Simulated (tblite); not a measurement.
**Frequency calculation, with input and output: C$_{4}$H$_{10}$Si (charge +1)**

System: C$_{4}$H$_{10}$Si, charge +1, multiplicity 2, SMILES C[CH+][Si](C)C.
Method: GFN2-xTB harmonic vibrations, gas phase (tblite 0.8.0).

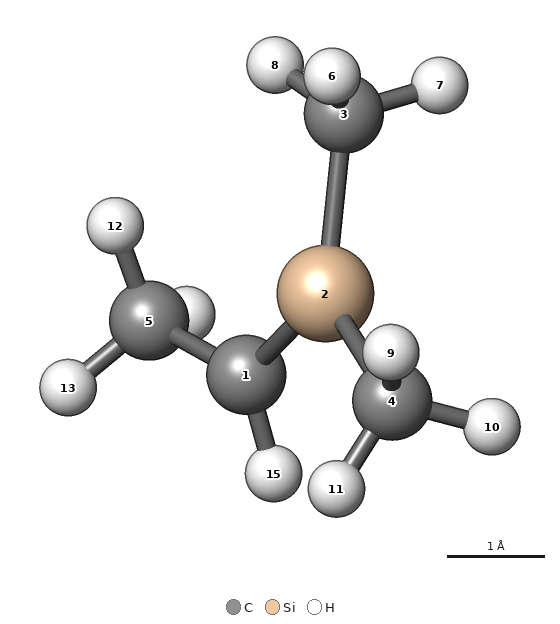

*The structure as given in the input (ball-and-stick view, seen at a tilt; atoms are numbered from 1 in the order of the input).*

Bond lengths as drawn: C–C 1.46 Å, C–H 1.09 to 1.10 Å and C–Si 1.83 to 1.88 Å.

## Input
```
{"job": {"kind": "ir", "xc": "GFN2-xTB", "basis": "xTB"}, "charge": 1, "multiplicity": 2}
C     -1.146273     1.275394     0.572642
Si    -1.186722    -0.517421     0.190041
C     -1.250323    -1.152314    -1.579674
C     -1.223303    -1.681776     1.667004
C     -0.645465     2.349620    -0.287770
H     -0.655687    -2.056938    -1.705476
H     -2.273466    -1.402131    -1.859890
H     -0.897975    -0.408830    -2.294230
H     -0.739798    -2.627879     1.432048
H     -2.245716    -1.910813     1.966937
H     -0.700685    -1.259896     2.526878
H     -0.157043     2.001797    -1.193899
H      0.032859     2.989067     0.288802
H     -1.464533     3.022857    -0.574767
H     -1.536902     1.594058     1.533648
```

The first line tells a small driver script what to run in tblite; the rest is the geometry in Å.

Machine: 1 CPU thread, shared host.

Command:
```bash
OMP_NUM_THREADS=1 python <driver script> task.json out
```

## Log
```
mode    cm-1     km/mol
  1     -21.1      0.01
  2      64.6      0.01
  3      83.8      0.73
  4     117.8      3.56
  5     157.6      5.91
  6     164.4      6.37
  7     210.1     14.93
  8     324.6     17.42
  9     581.3     16.71
 10     644.3      1.62
 11     771.1      0.54
 12     787.1      8.85
 13     790.1      0.65
 14     834.4    106.49
 15     858.3    150.47
 16     883.5    241.42
 17     899.7     24.22
 18    1008.4      7.70
 19    1174.8      7.48
 20    1289.8      8.26
 21    1343.9    111.74
 22    1351.5     78.54
 23    1358.4     22.33
 24    1391.8      8.48
 25    1405.5     13.17
 26    1411.5      2.96
 27    1415.8     17.37
 28    1420.7     14.88
 29    1447.3     22.03
 30    2891.8      5.69
 31    2944.3      9.00
 32    2996.7     12.28
 33    3006.8      2.73
 34    3008.5      9.64
 35    3013.2      0.78
 36    3014.8      8.95
 37    3018.2      8.57
 38    3028.9      8.44
 39    3053.3      5.59
ZPE 324.126  H(298)-E 350.557  G(298)-E 234.923 kJ/mol  S 387.84 J/(mol K)
```

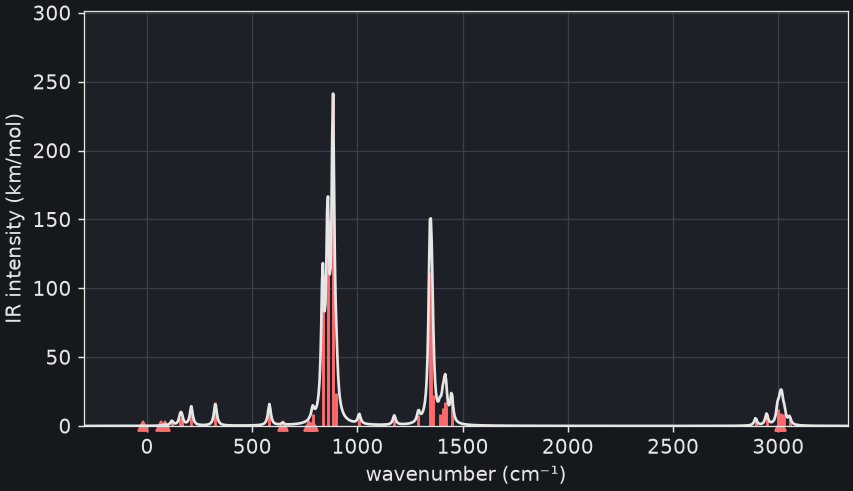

*Harmonic infrared spectrum, unscaled: sticks (degenerate modes added up, dark ones marked on the axis) with a Lorentzian envelope of 16 cm⁻¹ full width, scaled to the tallest stick; imaginary modes are drawn at negative wavenumbers.*

39 modes from 21i to 3053 cm⁻¹, 1 imaginary beyond 8i (21i cm⁻¹): not a clean minimum; so soft a mode can be a shallow saddle, an incomplete relaxation or noise of the force constants. The strongest line is at 884 cm⁻¹ (241 km/mol).

## Summary

| quantity | value |
| --- | --- |
| outcome | converged |
| total energy | −405.2306 eV |
| zero-point energy | 77.4680 kcal/mol |
| peak memory | 0.98 GiB |

Cost: the GFN2-xTB harmonic vibrations run behind this (15 atoms in its input) took 0.42 s of wall time on one thread of Arm Neoverse V2. The machine was shared with other jobs, which can slow a run.
